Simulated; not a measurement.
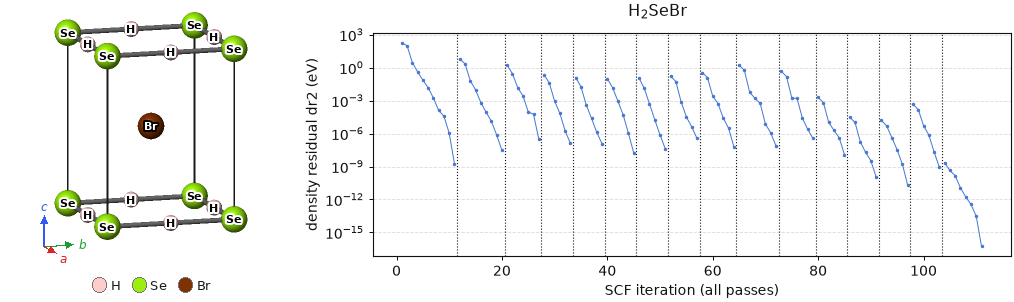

Beside the plot: the structure in its conventional cell.

The plot shows the SCF iterations of a calculation: density residual dr2. Each stretch between dotted lines is the SCF of one geometry step of a relaxation. The starting density is a sum of atomic densities corrected by a trained network. Passes 14 and 16 re-solve the same geometry on a plane-wave basis chosen afresh for the new cell.

H2SeBr (4 atoms in the cell, total charge +4), run with an electronic-structure code.

```
crystal:
  lattice:
    - [3.5189992358, 0.0, 0.0]
    - [0.0, 3.5189992358, 0.0]
    - [0.0, 0.0, 4.601741715]
  atoms:
    - { symbol: H, position: [0.5, 0.0, 0.0] }
    - { symbol: H, position: [0.0, 0.5, 0.0] }
    - { symbol: Se, position: [0.0, 0.0, 0.0] }
    - { symbol: Br, position: [0.5, 0.5, 0.5] }
basis:
  ecutwfc: 420
kpoints:
  mp_grid: { grid: [14, 14, 10] }
hamiltonian:
  xc: pbe
  dispersion: d3bj
scf:
  occupations: { method: gaussian, width: 0.1 }
  max_iter: 100
output:
  forces: true
  eigenvalues: true
  stress: true
relax:
  adjacent_minimum: "off"
  f_tol: 0.01
  max_steps: 80
  cell: { stress_tol: 0.05 }
total_charge: 4
```

Run as:
```bash
dft run input.yaml --threads 1 --pin off --max-ram 2560MiB --backend cpu --events-out ev --progress --plain --runs-dir out
```

Was self-consistency reached?

Answer. The run converged; it took 111 iterations in all. There are 16 passes, of 6 to 11 iterations. In pass 1, the residual falls at every step. The relaxation met its thresholds.

Is anything amiss with this input?

Answer. The input holds a fault (a charge that the system can't hold). The SCF closed all the same, which doesn't make the results meaningful for the real system.

The run behind this (4 atoms in its input) needed 2.5 min of wall time on one thread of Intel Xeon at 2.7 GHz, with a peak memory of 0.51 GiB. The host was shared, so the time is rough. The program was a development build.
